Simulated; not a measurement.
## Electronic structure of CH₆BNOSi (SMILES O[SiH]1CBN1) in real space

```xyz
11

O    -2.1116    0.1936    0.5160
Si   -0.5423    0.7618    0.5048
C    -0.0848    2.4853    1.1123
B     0.4666    2.6494   -0.3899
N     0.0583    1.4423   -1.0171
H    -2.7967    0.8284    0.2403
H     0.2342   -0.4184    0.9890
H    -0.9356    3.1401    1.3568
H     0.6497    2.5809    1.9246
H     1.1043    3.5289   -0.9082
H     0.2241    1.1174   -1.9676
```

All numbers below come from RKS PBE-D4/def2-mTZVP.

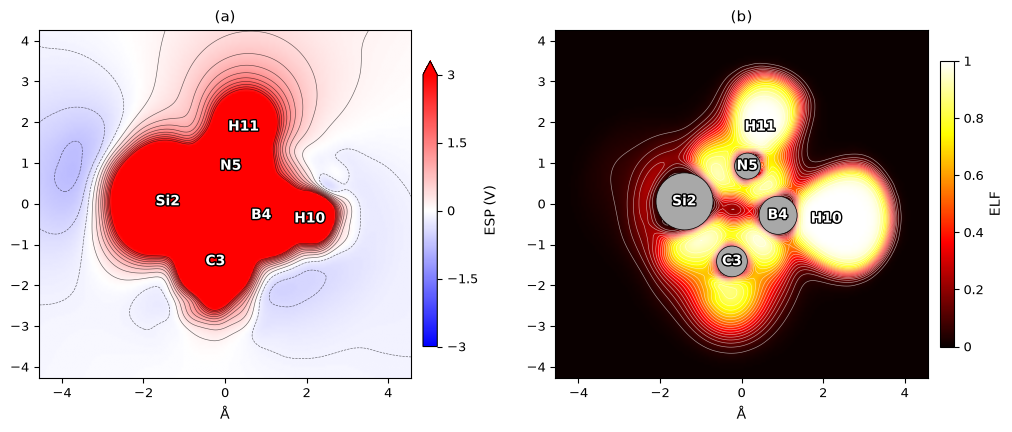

Figure 1. (a) electrostatic potential; (b) electron localisation function on the plane of atoms Si2, N5 and B4. Grey discs cover the atomic cores in the ELF map.

### Interpret the plot.

- Atoms in the plane: Si, C, B, N and H.
- B–N (1.42 Å): the ELF peaks at about 0.90 between the atoms; a shared but strongly polarised pair.
- C–B (1.61 Å): the ELF peaks at about 0.95 between the atoms (a shared electron pair).
- Si–N (1.77 Å): the ELF peaks at about 0.90 between the atoms (a polar covalent bond).
- C–Si (1.88 Å): the ELF peaks at about 0.95 between the atoms: a shared electron pair.
- N–H (1.02 Å): the ELF climbs to about 1 towards the hydrogen, as it does in any bond to H (an ordinary covalent bond to hydrogen).
- In this plane, outside the dense part of the molecule, the potential is most negative (−0.8 V) near O1, which lies off the plane.

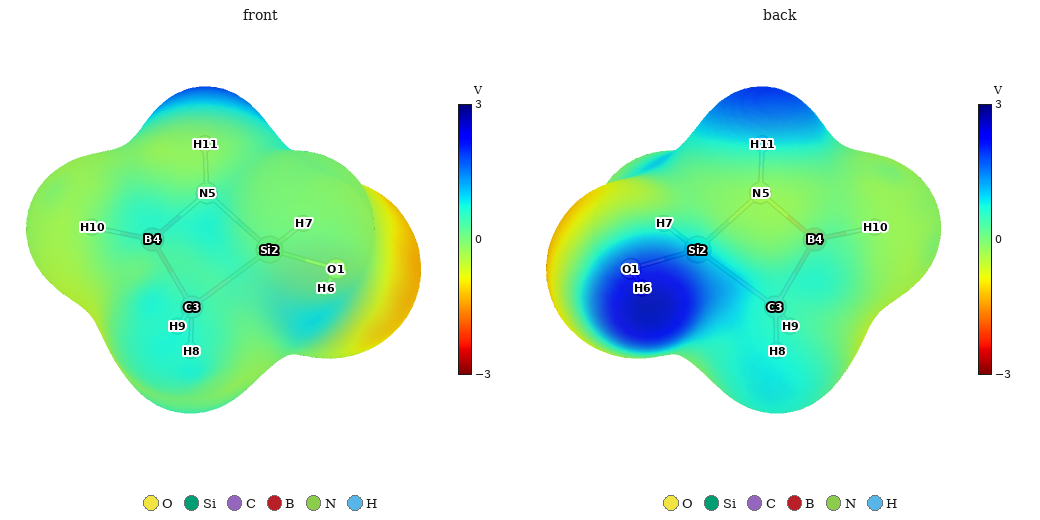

Figure 2. The electrostatic potential painted on the density surface at 0.002 e/bohr³, seen from the front and from behind; the colour scale runs from red (negative) to blue (positive).

### Describe the electrostatic potential map.

The most negative region (about −1.3 V) lies over O1, the most positive (about +2.6 V) over H6. O1 is a likely acceptor of a hydrogen bond.

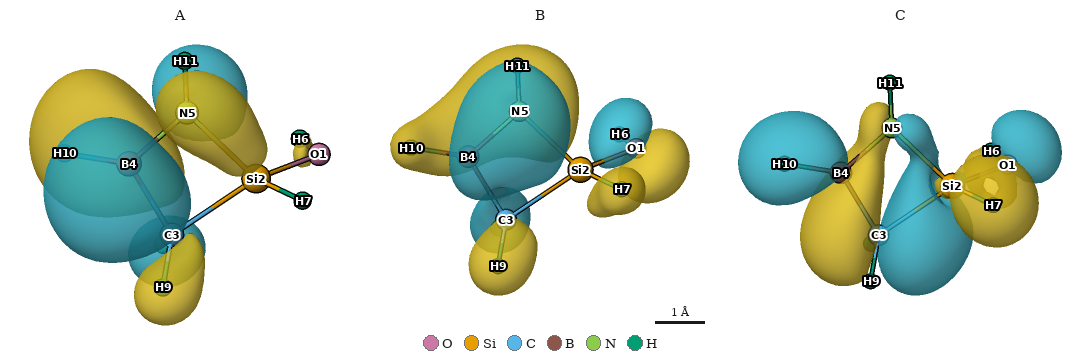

Figure 3. Three frontier orbitals at ±0.08 Å⁻³ᐟ² (yellow and cyan are the two phases), in no order.

### Which picture is the HOMO−1, the HOMO and the LUMO?

B is the HOMO−1 (−7.16 eV). It lies mainly on N5 (about 50 %), B4 (about 15 %) and O1 (about 10 %). C is the HOMO (−6.45 eV). By Hirshfeld shares it lies mainly on C3 (about 35 %), Si2 (about 15 %), B4 (about 15 %), O1 (about 10 %), H10 (about 10 %) and H7 (about 5 %). A is the LUMO (−0.81 eV). By Hirshfeld shares it lies mainly on B4 (about 55 %), N5 (about 15 %), H10 (about 10 %) and C3 (about 10 %).

### What is the HOMO–LUMO gap?

5.64 eV between the orbital energies.

The PBE-D4/def2-mTZVP relaxation behind this (11 atoms in its input) took 43 s (wall time) on 2 threads of Arm Neoverse V1, with a peak memory of 0.19 GiB. Launch command: `dft run input.yaml --threads 2 --pin off --max-ram 3072MiB --backend cpu --events-out ev --progress --plain --runs-dir out`. The host was shared with other jobs. The program was a development build.
